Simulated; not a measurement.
# Band structure of 1T-HfS₂ 3 layers

1T-HfS₂ 3 layers; a = 3.613 Å in the plane. The bands below were computed with PBE (a plane-wave cutoff of 420 eV and 18 × 18 × 1 k-points). Zero is the top of the valence band.

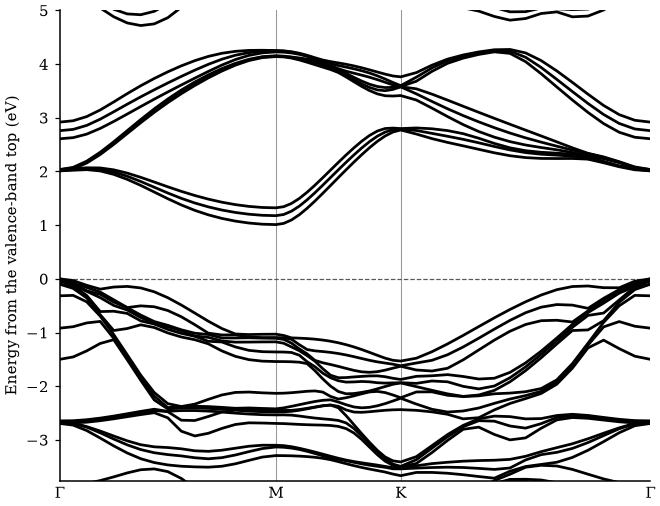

**Where on the path does the valence band peak?** At Γ.

**Where is the bottom of the conduction band?** At M.

**Is the gap on this path direct, and how large is it?** Indirect, 1.01 eV; the smallest vertical gap is 1.84 eV.

Gaps from PBE tend to fall short of measured ones, often by a third or more. Spin–orbit coupling is left out.

Cost of the run (SCF, bands and DOS, PBE-D3(BJ), HfS2, 9 atoms, k-mesh 18×18×1, cutoff 420 eV): 60 s of wall time on 4 threads of Arm Neoverse V1, shared host.
